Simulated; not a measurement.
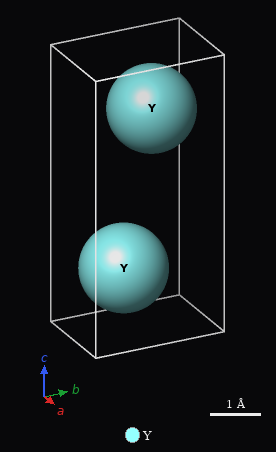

Starting structure of a crystal of Y (built on the hcp type) (coarse preliminary run). A spheres-only model of the cell of the calculation, seen slightly off an axis.

Method: DFT PBE, scalar-relativistic, plane waves, PAW.

Input
```yaml
crystal:
  lattice:
    - [3.65, 0.0, 0.0]
    - [-1.825, 3.1609927238, 0.0]
    - [0.0, 0.0, 5.73415]
  atoms:
    - { symbol: "Y", position: [0.3333333333, 0.6666666667, 0.75] }
    - { symbol: "Y", position: [0.6666666667, 0.3333333333, 0.25] }
basis:
  ecutwfc: 600
  ecutrho_ratio: 5
kpoints:
  mp_grid: { grid: [6, 6, 4] }
hamiltonian:
  xc: pbe
scf:
  occupations: { method: gaussian, width: 0.05 }
output:
  forces: true
  stress: true
  eigenvalues: true
relax:
  f_tol: 0.03
  max_steps: 60
  cell: { stress_tol: 0.6 }
```

**Predict the outcome.**

The energy falls by 3.6 meV per cell of the calculation in 1 accepted move (2 points after the start). All forces vanish by symmetry, so only the cell relaxes. The pressure goes from −0.10 to 0.01 GPa. At 1 point the geometry stayed and the basis and grid were re-selected for the new cell (energy shift of less than 0.05 meV per cell of the calculation at most each time). The atoms keep their places relative to the cell (all moves are under 0.005 Å). Cell: a = b 3.650 → 3.667 Å (+0.5 %), c 5.734 → 5.667 Å (−1.2 %). Volume −0.3 %. Some distances before and after: Y1–Y2 3.558 → 3.537 Å, Y1–Y1 3.650 → 3.667 Å. The space group stays P6_3/mmc (No. 194). The run took roughly 4 core-seconds on a shared host.

The structure at the end:

```
CELL_PARAMETERS angstrom
3.66668 0.00000 0.00000
-1.83334 3.17544 0.00000
0.00000 0.00000 5.66666
ATOMIC_POSITIONS crystal
Y 0.33333 0.66667 0.75000
Y 0.66667 0.33333 0.25000
```

The end point in the same view:

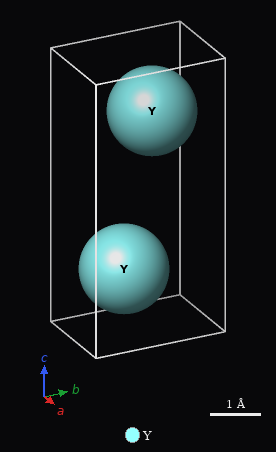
